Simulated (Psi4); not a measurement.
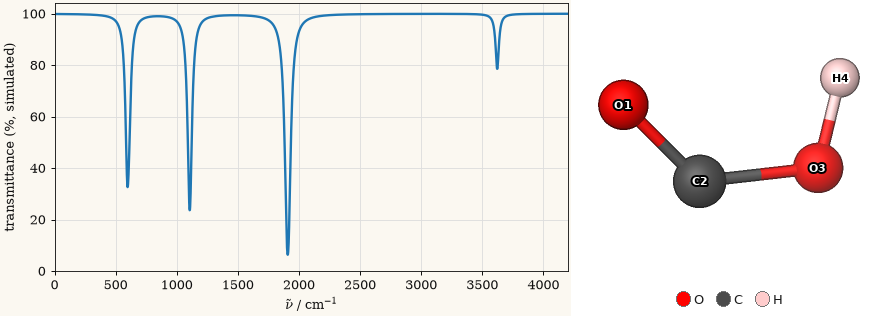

Infrared spectrum of CHO₂, SMILES O=[C]O, doublet. Unscaled harmonic wavenumbers and double-harmonic intensities, CAM-B3LYP/def2-TZVP with Psi4, at a geometry relaxed at this level, isolated molecule. Lorentzian lines of 30 cm⁻¹ full width. Close modes add up in the curve.

### Which is the highest mode?

3622.2 cm⁻¹ (30.6 km/mol).

### List the modes.

```tsv
cm⁻¹	km/mol
596.8	119.0
609.6	37.2
1106.6	182.7
1304.6	0.1
1908.2	349.4
3622.2	30.6
```

The Psi4 run behind this (4 atoms in its input) took 3.7 min on one thread of Intel Xeon Platinum 8259CL (Skylake/Cascade Lake). Command: `psi4 calc.inp calc.out -n 1`. The host was shared with other jobs, which can slow a run.
